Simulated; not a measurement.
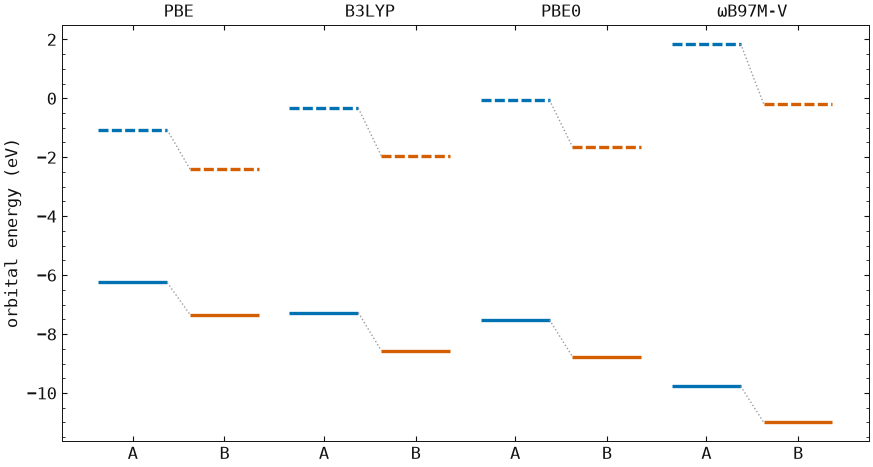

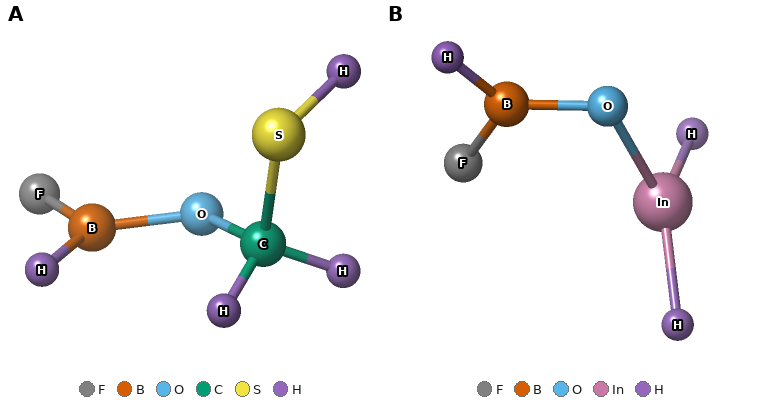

One change: A, CH₄BFOS (SMILES FBOCS), becomes B, InBH₃OF (SMILES FB[O][InH2]). CH₃S (bound through C) on O is replaced by InH₂. HOMO (solid) and LUMO (dashed) computed in def2-TZVPP at PBE0-D4/def2-TZVP geometries, both minima by their frequencies, gas phase. Empty levels above zero depend strongly on the basis.

> What does the change do to HOMO and LUMO?

PBE: the HOMO falls by 1.09 eV, the LUMO falls by 1.34 eV, and the separation goes from 5.18 to 4.93 eV. B3LYP: the HOMO falls by 1.29 eV, the LUMO falls by 1.62 eV, and the separation goes from 6.94 to 6.61 eV. PBE0: the HOMO falls by 1.25 eV, the LUMO falls by 1.59 eV, and the separation goes from 7.46 to 7.12 eV. ωB97M-V: the HOMO falls by 1.23 eV, the LUMO falls by 2.04 eV, and the separation goes from 11.62 to 10.81 eV.

> Do the functionals agree on the effect?

They agree on the direction for both levels; the HOMO shift lies between −1.29 and −1.09 eV and the LUMO shift between −2.04 and −1.34 eV, while the separations themselves differ by up to 6.4 eV between functionals.

Note: core potentials past krypton; spin-orbit coupling is left out, and with In it can shift these values; one conformer of each flexible molecule.
